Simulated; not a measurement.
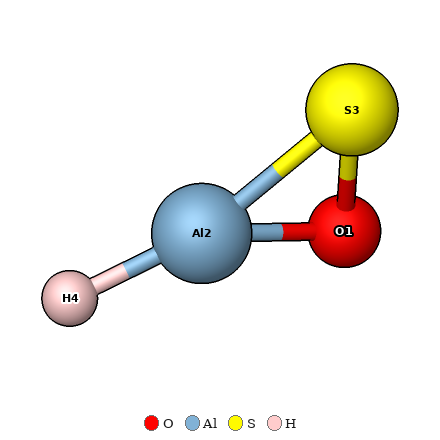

The system is AlHOS (SMILES [O]1[AlH][S]1) with the probe K+; the picture shows it without the atoms that are moved over the map. 
- The probe is moved over a plane parallel to the molecule's main plane, 2.30 Å above it.
- Coordinates scanned: (1) x of the probe's K atom; (2) y of the probe's K atom.
- Nothing is relaxed (molecule and probe rigid).
- The scan uses a 21 × 17 grid. At 53 points there is no value (left out of the scan, as a rule where atoms come close).
- Points are written as (first, second).
- Energies: kJ/mol, counted from the lowest grid point.
- The calculation used RHF/def2-TZVP.

Range: x of the probe's K atom from −3.70 to 3.70 Å; y of the probe's K atom from −2.96 to 2.96 Å.

What will the energy surface look like?

Answer. The lowest grid point is at (1.48 Å, −1.85 Å) [nearest 1 O at 2.95 Å]. No other kind of well shows on this grid. The highest grid point, (0.37 Å, 1.11 Å) [nearest 1 S at 2.52 Å], lies 239 kJ/mol above the lowest. Fitted over the points near the minimum, the curvatures are about 0.21 and 0.69 eV/Å² along the soft and the stiff direction.

```
y of the probe's K atom ↓, x of the probe's K atom →  −3.70  −2.96  −2.22  −1.48  −0.74  0.00  0.74  1.48  2.22  2.96  3.70
                                                2.59    112    124    138    145    136   113    85    63    50    48    52
                                                1.85    119    146    183    204    195   166   133    92    52    36    40
                                                1.11    126    169    231      –      –     –     –     –    82    32    30
                                                0.37    126    167    228      –      –     –     –     –    99    28    23
                                               −0.37    119    143    178      –      –   179     –     –    57    18    20
                                               −1.11    109    117    123    125    119    92    52    28    14    12    22
                                               −1.85     99     96     88     71     53    30     7     0     6    17    29
                                               −2.59     90     84     71     51     30    13     5     8    17    27    36
```

The table holds every second grid line.

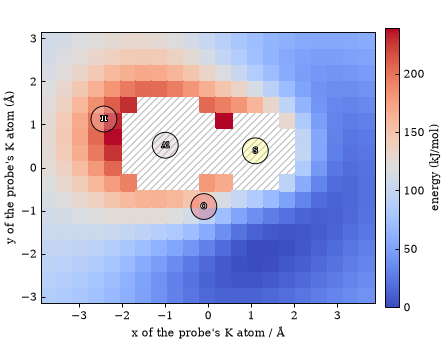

In the figure: one coloured cell a grid point, labelled circles for the molecule's atoms, projected on the plane, hatched blanks where no value was computed.

The whole map (304 points run) took 43 min on 1 thread of Arm Neoverse N1, with other jobs on the host.
